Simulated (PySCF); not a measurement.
# C$_{5}$H$_{3}$F$_{3}$OS (SMILES FC(F)(F)Sc1ccoc1): what the fields show

```yaml
atoms:
  - { symbol: F, position_ang: [3.5309, -0.5906, 0.2286] }
  - { symbol: C, position_ang: [2.2845, -0.1482, 0.1274] }
  - { symbol: F, position_ang: [1.9799, 0.4809, 1.2646] }
  - { symbol: F, position_ang: [2.2555, 0.7743, -0.8395] }
  - { symbol: S, position_ang: [1.1349, -1.5276, -0.2203] }
  - { symbol: C, position_ang: [-0.3364, -0.5512, -0.2100] }
  - { symbol: C, position_ang: [-1.1697, -0.2738, 0.9061] }
  - { symbol: C, position_ang: [-2.1612, 0.5157, 0.4171] }
  - { symbol: O, position_ang: [-1.9959, 0.7330, -0.8993] }
  - { symbol: C, position_ang: [-0.8948, 0.0876, -1.2818] }
  - { symbol: H, position_ang: [-1.0275, -0.6154, 1.9093] }
  - { symbol: H, position_ang: [-3.0092, 0.9700, 0.8889] }
  - { symbol: H, position_ang: [-0.5954, 0.1458, -2.3089] }
```

Geometry: GFN2-xTB.

Theory: PySCF, PBE0/pcSseg-1, SCF density, gas phase, non-relativistic.

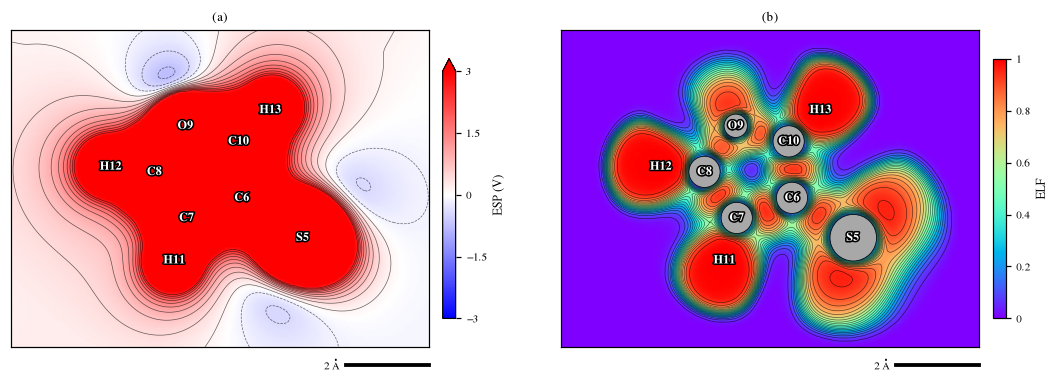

Figure 1. (a) electrostatic potential; (b) electron localisation function on the plane of atoms C7, C8 and O9. Grey discs cover the atomic cores in the ELF map.

### Describe what can be read from this map.

The plane passes through S, C, O and H nuclei.
C–O (1.33 Å): the ELF peaks at about 0.90 between the atoms; a polar covalent bond.
C–C (1.36 Å): the ELF peaks at about 0.95 between the atoms (a covalent bond).
C–S (1.77 Å): the ELF peaks at about 0.95 between the atoms (a shared electron pair).
C–H (1.07 Å): the ELF climbs to about 1 towards the hydrogen, as it does in any bond to H: an ordinary covalent bond to hydrogen.
C–C (1.42 Å): the ELF peaks at about 0.95 between the atoms; localised, covalent bonding.
The ELF also peaks beside S5 and O9, away from the bonds: lone-pair regions.
In this plane, outside the dense part of the molecule, the potential is most negative (−0.8 V) near O9.

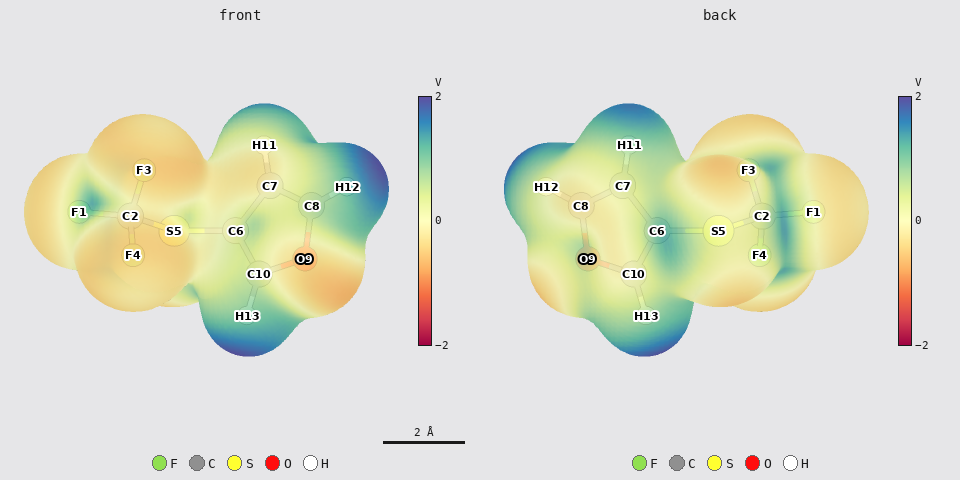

Figure 2. The molecular electrostatic potential painted on the density surface at 0.004 e/bohr³, seen from the front and from behind; red is negative and blue positive.

### Which sites attract a positive test charge, and which a negative one?

A positive charge is drawn to the negative regions and a negative charge to the positive ones. The most negative region (about −0.7 V) lies over O9, the most positive (about +1.9 V) over H12 and H13.

### What dipole moment does the calculation give?

Its dipole moment is 1.92 D.

Cost: the PBE0/pcSseg-1 NMR shielding run behind this (13 atoms in its input) took 39 s of wall time on one thread of Arm Neoverse V2, with a peak memory of 0.83 GiB. The host was shared, so the time is rough.
